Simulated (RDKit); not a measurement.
# One shape, several levels: C4H3Cl (SMILES C#CC(=C)Cl)

Aim: a comparison of 3 runs (MMFF94, UFF, extended Hückel) of C4H3Cl. Input form: a Python script.

The results are computed with RDKit 2026.09.1.

1 further run of the same task is left out (set aside as unsound or not needed).

## 1. The structure to begin with

The species is C4H3Cl (8 atoms), meant as a singlet with charge 0. SMILES: `C#CC(=C)Cl`. Geometry: relaxed at GFN2-xTB.

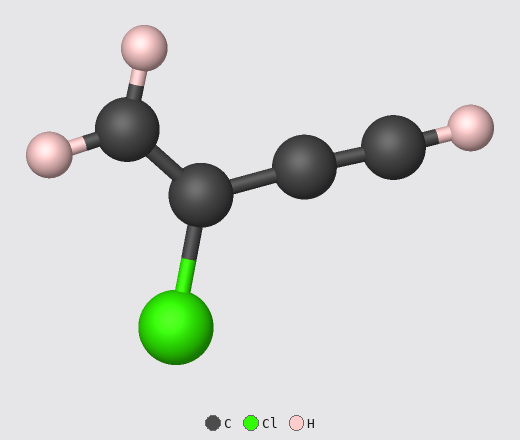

The structure, seen from a chosen angle (carbon dark grey, chlorine green, hydrogen pink).

## 2. A single-point energy at MMFF94 (run 1)

mol.xyz reads:

```xyz
8

C     -0.749820     1.728320     0.995120
C     -0.292690     0.845050     0.322210
C      0.256660    -0.145360    -0.518450
C      0.348320    -1.432960    -0.209500
Cl     0.829990     0.466480    -2.047470
H     -1.157330     2.477770     1.605930
H      0.774960    -2.149360    -0.887980
H     -0.010090    -1.789950     0.740140
```

job.py reads:

```python
import json
import numpy as np
from rdkit import Chem
from rdkit.Chem import AllChem
from rdkit.Chem import rdDetermineBonds

mol = Chem.MolFromXYZFile("mol.xyz")
rdDetermineBonds.DetermineBonds(mol, charge=0)
print("perceived SMILES:", Chem.MolToSmiles(Chem.RemoveHs(mol)))
symbols = [a.GetSymbol() for a in mol.GetAtoms()]
start = mol.GetConformer().GetPositions().copy()

props = AllChem.MMFFGetMoleculeProperties(mol, mmffVariant="MMFF94")
ff = AllChem.MMFFGetMoleculeForceField(mol, props)
e = ff.CalcEnergy()
g = np.array(ff.CalcGrad()).reshape(-1, 3)
print(f"MMFF94 energy {e:.5f} kcal/mol, gradient norm {np.linalg.norm(g):.4f} kcal/mol/angstrom")
print("atom  type  charge   gradient")
for i, a in enumerate(symbols):
    print(f"{a:<2}{i + 1:<3} {props.GetMMFFAtomType(i):4d} {props.GetMMFFPartialCharge(i):8.4f}  " + " ".join(f"{c:9.4f}" for c in g[i]))
names = ["Bond", "Angle", "StretchBend", "Oop", "Torsion", "VdW", "Ele"]
terms = []
for name in names:
    for other in names:
        getattr(props, f"SetMMFF{other}Term")(other == name)
    terms.append(AllChem.MMFFGetMoleculeForceField(mol, props).CalcEnergy())
    print(f"{name:<12} {terms[-1]:11.5f} kcal/mol")
json.dump(dict(symbols=symbols, start=start.tolist(), energy=e, gradient=g.tolist(), charges_other=[props.GetMMFFPartialCharge(i) for i in range(len(symbols))], atom_types=[str(props.GetMMFFAtomType(i)) for i in range(len(symbols))], energy_term_names=names, energy_terms=terms), open("results.json", "w"))
```

Launch:

```bash
$ python job.py
```

The log of the run:

```text
perceived SMILES: C#CC(=C)Cl
MMFF94 energy -1.14733 kcal/mol, gradient norm 35.8154 kcal/mol/angstrom
atom  type  charge   gradient
C 1      4  -0.1770    -4.0282   13.0893    3.9111
C 2      4  -0.0650     3.6922   -2.5311   -7.2407
C 3      2   0.2050    -5.3388  -16.4120   18.0160
C 4      2  -0.3000     1.9428    0.1461   -3.9170
Cl5     12  -0.1400    -0.2201    8.2921   -2.5612
H 6      5   0.1770     5.0251  -10.8004   -7.0615
H 7      5   0.1500    -2.9424    4.3473    4.5276
H 8      5   0.1500     1.8694    3.8687   -5.6743
Bond             0.31277 kcal/mol
Angle            0.82922 kcal/mol
StretchBend     -0.10203 kcal/mol
Oop              0.00001 kcal/mol
Torsion          0.00026 kcal/mol
VdW              1.23700 kcal/mol
Ele             -3.42456 kcal/mol
```

Wall time 0.16 s (1 thread of Arm Neoverse V2, shared host).

## 3. The energy at UFF (run 2)

mol.sdf reads:

```

     RDKit          3D

  8  7  0  0  0  0  0  0  0  0999 V2000
   -0.7498    1.7283    0.9951 C   0  0  0  0  0  0  0  0  0  0  0  0
   -0.2927    0.8450    0.3222 C   0  0  0  0  0  0  0  0  0  0  0  0
    0.2567   -0.1454   -0.5184 C   0  0  0  0  0  0  0  0  0  0  0  0
    0.3483   -1.4330   -0.2095 C   0  0  0  0  0  0  0  0  0  0  0  0
    0.8300    0.4665   -2.0475 Cl  0  0  0  0  0  0  0  0  0  0  0  0
   -1.1573    2.4778    1.6059 H   0  0  0  0  0  0  0  0  0  0  0  0
    0.7750   -2.1494   -0.8880 H   0  0  0  0  0  0  0  0  0  0  0  0
   -0.0101   -1.7900    0.7401 H   0  0  0  0  0  0  0  0  0  0  0  0
  2  1  3  0
  3  2  1  0
  4  3  2  0
  5  3  1  0
  6  1  1  0
  7  4  1  0
  8  4  1  0
M  END
$$$$
```

job.py reads:

```python
# UFF energy with RDKit
import json
import numpy as np
from rdkit import Chem
from rdkit.Chem import AllChem

molecule = Chem.MolFromMolFile("mol.sdf", removeHs=False)
symbols = [a.GetSymbol() for a in molecule.GetAtoms()]
start = molecule.GetConformer().GetPositions().copy()

ff = AllChem.UFFGetMoleculeForceField(molecule)
e = ff.CalcEnergy()
g = np.array(ff.CalcGrad()).reshape(-1, 3)
print(f"UFF energy {e:.5f} kcal/mol, gradient norm {np.linalg.norm(g):.4f} kcal/mol/angstrom")
json.dump(dict(symbols=symbols, start=start.tolist(), energy=e, gradient=g.tolist()), open("results.json", "w"))
```

Launch:

```bash
$ python job.py
```

The log of the run:

```text
UFF energy 2.53986 kcal/mol, gradient norm 45.4283 kcal/mol/angstrom
```

Wall time 0.16 s (1 thread of Arm Neoverse V2, shared host).

## 4. Energy and one-electron properties at extended Hückel (run 3)

mol.xyz is that of step 2.

run.py reads:

```python
import json
import numpy as np
from rdkit import Chem
from rdkit.Chem import AllChem
from rdkit.Chem import rdDetermineBonds
from rdkit.Chem import rdEHTTools

molecule = Chem.MolFromXYZFile("mol.xyz")
symbols = [a.GetSymbol() for a in molecule.GetAtoms()]
start = molecule.GetConformer().GetPositions().copy()

ok, res = rdEHTTools.RunMol(molecule, keepOverlapAndHamiltonianMatrices=True)
if not ok:
    raise RuntimeError("the extended Hueckel run failed")
eps = np.array(res.GetOrbitalEnergies())
nel = res.numElectrons
homo = (nel + 1) // 2 - 1
print(f"{res.numOrbitals} orbitals, {nel} valence electrons, sum of one-electron energies {res.totalEnergy:.4f} eV")
for i in range(max(0, homo - 8), min(len(eps), homo + 4)):
    print(f"{i + 1:4d} {eps[i]:10.4f} eV", "(HOMO)" if i == homo else "(LUMO)" if i == homo + 1 else "")
q = np.array(res.GetAtomicCharges())
print("Mulliken charges:", " ".join(f"{a}{i + 1}={c:+.3f}" for i, (a, c) in enumerate(zip(symbols, q))))
op = res.GetReducedOverlapPopulationMatrix()
pairs = [(k, i, op[i * (i + 1) // 2 + k]) for i in range(len(symbols)) for k in range(i) if abs(op[i * (i + 1) // 2 + k]) > 0.1]
print("reduced overlap populations above 0.1")
for k, i, p in pairs:
    print(f"  {symbols[k]}{k + 1}-{symbols[i]}{i + 1} {p:7.3f}")
json.dump(dict(symbols=symbols, start=start.tolist(), energy=res.totalEnergy * 23.060548, homo=eps[homo], lumo=eps[homo + 1] if homo + 1 < len(eps) else None, orbital_energies=eps.round(4).tolist(), charges_mulliken=q.tolist(), bond_orders=[[k + 1, i + 1, round(p, 4)] for k, i, p in pairs], nel=nel), open("results.json", "w"))
```

Launch:

```bash
$ python run.py
```

The log of the run:

```text
23 orbitals, 26 valence electrons, sum of one-electron energies -464.5983 eV
   5   -17.5036 eV
   6   -15.9802 eV
   7   -15.1414 eV
   8   -15.1375 eV
   9   -14.3117 eV
  10   -13.5348 eV
  11   -13.2608 eV
  12   -12.9835 eV
  13   -12.2611 eV (HOMO)
  14    -8.5652 eV (LUMO)
  15    -6.5928 eV
  16    -4.6725 eV
Mulliken charges: C1=-0.269 C2=+0.054 C3=+0.407 C4=-0.311 Cl5=-0.081 H6=+0.116 H7=+0.041 H8=+0.041
reduced overlap populations above 0.1
  C1-C2   1.893
  C2-C3   0.935
  C3-C4   1.250
  C3-Cl5   0.713
  C4-Cl5  -0.125
  C1-H6   0.796
  C4-H7   0.799
  C4-H8   0.798
```

Run time: 0.16 s. Hardware: 1 thread of Arm Neoverse V2, shared host.

Atomic charges (e):

```tsv
atom	Mulliken
C1	-0.269
C2	+0.054
C3	+0.407
C4	-0.311
Cl5	-0.081
H6	+0.116
H7	+0.041
H8	+0.041
```

## 5. Overview of the runs

```tsv
run	level	task	energy (Eh)	largest force (eV/Å)	wall time
1	MMFF94	energy	-0.001828	1.082	0.16 s
2	UFF	energy	0.004048	1.429	0.16 s
3	extended Hückel	properties	-17.073672	–	0.16 s
```

## 6. Outcome

```
                      quantity         value
run 3: sum of orbital energies  -17.07367 Eh
            run 3: HOMO energy     -12.26 eV
            run 3: LUMO energy      -8.57 eV
          run 3: HOMO–LUMO gap       3.70 eV
```

Force-field and semi-empirical energies have zeros of their own, so their totals don't compare. All runs together took 0.48 s, the longest 0.16 s.
